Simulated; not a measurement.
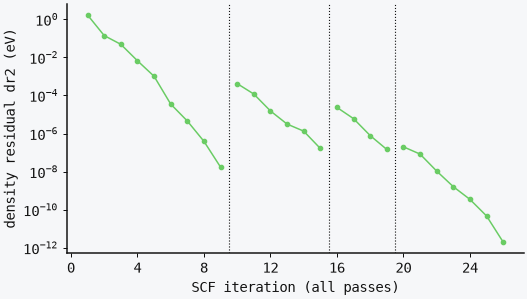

The plot shows the SCF iterations of a calculation: density residual dr2. Each stretch between dotted lines is the SCF of one geometry step of a relaxation. Pass 4 re-solves the same geometry on a plane-wave basis chosen afresh for the new cell.

ScGa (2 atoms in the cell), run with an electronic-structure code.

```
crystal:
  lattice:
    - [0.0, 2.69928, 2.69928]
    - [2.69928, 0.0, 2.69928]
    - [2.69928, 2.69928, 0.0]
  atoms:
    - { symbol: Ga, position: [0.5, 0.5, 0.5] }
    - { symbol: Sc, position: [0.0, 0.0, 0.0] }
  symmetry: { tolerance: 0.0003 }
kpoints:
  mp_grid: { grid: [6, 6, 6], shift: [0, 0, 0] }
magnetization:
  spin_polarized: false
scf:
  occupations: { method: fermi_dirac }
  max_iter: 80
hamiltonian:
  pseudopotentials: { kind: paw }
  xc: r2scan
  hubbard: { sites: [{ species: Sc, l: d, u_eff: -5.0 }] }
basis:
  ecutwfc: 500
output:
  forces: true
  stress: true
  eigenvalues: true
relax:
  max_steps: 40
  cell: {}
```

Run as:
```bash
dft run input.yaml --threads 1 --pin off --max-ram 2560MiB --backend cpu --events-out ev --progress --plain --runs-dir out
```

Q: Did the calculation converge?

A: Converged, in 26 iterations in all. There are 4 passes, of 9, 6, 4 and 7 iterations. In pass 1, the residual falls at every step. The first pass is the longest because it starts from scratch; later ones start from the previous geometry's density. The relaxation met its thresholds.

Q: Is anything amiss with this input?

A: The input holds a fault (an enormous or negative U). The SCF closed all the same, which doesn't make the results meaningful for the real system.

Run time: the run behind this (2 atoms in its input) took 6.3 s of wall time on one thread (processor not recorded). The program was a development build.
